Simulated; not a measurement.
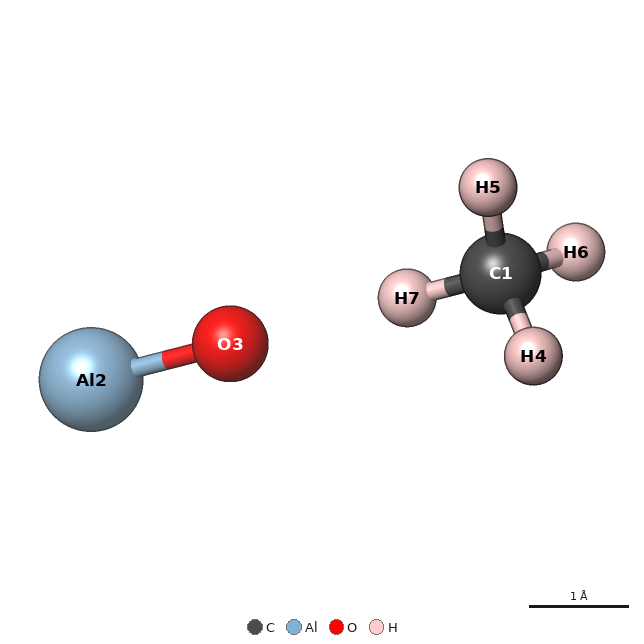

The atoms are numbered. Charge −1, singlet. The computed structure is the end point of a PBE0-D4/def2-TZVPD optimisation. No frequency run is at hand to confirm it as a minimum.

Which atoms are bonded, and how long are the bonds?

```json
{"bond": "C1–H4", "length (Å)": "1.093"}
{"bond": "C1–H5", "length (Å)": "1.093"}
{"bond": "C1–H6", "length (Å)": "1.093"}
{"bond": "C1–H7", "length (Å)": "1.102"}
{"bond": "Al2–O3", "length (Å)": "1.637"}
```

Timing: the PBE0-D4/def2-TZVPD run behind this (7 atoms in its input) took 20 s of wall time on 2 threads of Arm Neoverse V2. The host was shared with other jobs. The program was a development build.
